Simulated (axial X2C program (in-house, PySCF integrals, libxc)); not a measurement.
**Relativistic diatomic calculation, with input and output: RfLi⁺**

RfLi⁺, single determinant with M_S = 1 and |Λ| = 2. Computed at this level: B3LYP, spin-free X2C-1e, Rf dyall-cv3z, Li dyall-cv3z (cores contracted) (axial X2C program (in-house, PySCF integrals, libxc)).

## The input
```
{"zs": [104, 3], "q": 1, "bas": ["dyall-cv3z", "dyall-cv3z"], "levels": ["PBE0", "HF", "B3LYP"], "cc": true, "r0": 2.9, "thr": -1.0, "nmax": 90, "npts": 10, "nst": 2, "ntry": 6}
```

The line is the task of a batch: nuclear charges, charge, bases, the levels to run, a first guess of the distance and further settings. This report covers B3LYP without spin-orbit coupling. The log is that of the reference distance 3.172 Å.

Hardware: 1 thread of Arm Neoverse V1, 24 GiB of memory available, shared host.

The run was one of a batch that the task file lists, launched with:
```bash
python <driver script> task.json out
```

## The program's output
```
spin-free X2C-1e  B3LYP
basis functions 263  fitting functions 1149  grid points 5088
iter        total energy     max residual
   1     -38537.159096717     3.15e-01
   2     -38537.160088250     5.22e-03
   3     -38537.160162506     6.81e-02
   4     -38537.160315942     1.04e-03
   5     -38537.160318447     1.34e-03
   6     -38537.160318962     3.90e-04
   7     -38537.160319193     6.85e-04
   8     -38537.160319257     4.67e-05
   9     -38537.160319261     8.34e-06
converged
one-electron -52161.79202734  Coulomb 14191.39840451  exact exchange -121.38122772  xc functional -497.43568618  nuclear repulsion 52.05021747
```

## The points of the curve

| R (Å) | E (hartree) | dipole (D; origin at the first atom, positive when the second is positive) | highest filled (eV) | lowest empty (eV) |
| --- | --- | --- | --- | --- |
| 2.982 | −38537.158574 | 8.01 | −8.16 | −6.53 |
| 3.077 | −38537.159755 | 8.31 | −8.13 | −6.47 |
| 3.172 | −38537.160319 | 8.62 | −8.11 | −6.41 |
| 3.283 | −38537.160397 | 8.98 | −8.08 | −6.40 |
| 3.394 | −38537.159994 | 9.34 | −8.05 | −6.38 |

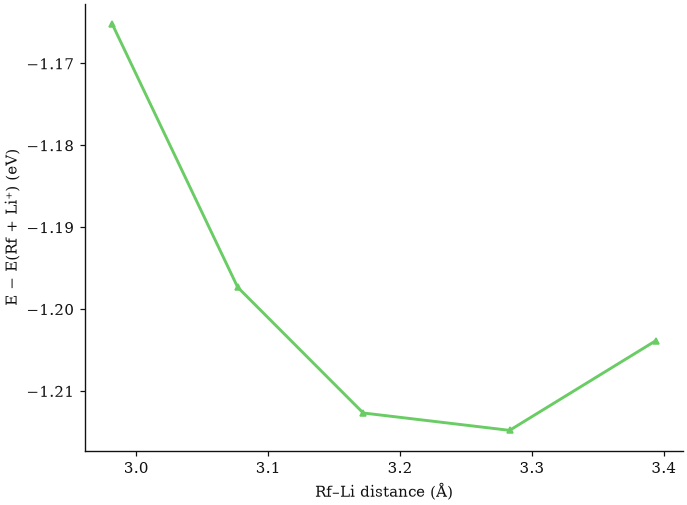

*Energy at 5 bond lengths, for one set of occupations held fixed; the line joins the points.*

A polynomial of degree 3 through 5 points gives rₑ = 3.241 Å, ωₑ = 215.6 cm⁻¹ and Bₑ = 0.2347 cm⁻¹. The minimum lies 1.22 eV below Rf + Li⁺, each computed as one determinant at the same level.

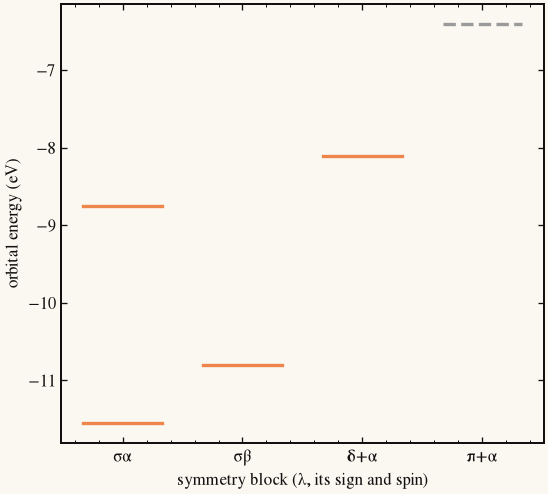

*Orbital energies near the frontier at 3.17 Å, filled (solid) and empty (dashed); a label such as π−α means λ = −1 and α spin.*

The highest filled orbital (δ+α; 100 % Rf d) lies at −8.11 eV, the lowest empty one (π+α; 84 % Rf d, 12 % Li p) at −6.41 eV.

## Key numbers

- outcome: converged
- bond length rₑ: 3.241 Å
- ωₑ: 215.6 cm⁻¹
- energy at the minimum: −38537.16043 hartree
- depth below the fragments: 1.22 eV
- largest ⟨S²⟩ along the curve: 2.01
- wall time: 9.3 s
- peak memory: 0.56 GiB

## Notes

Limits: 5 of the 10 points asked for were kept.
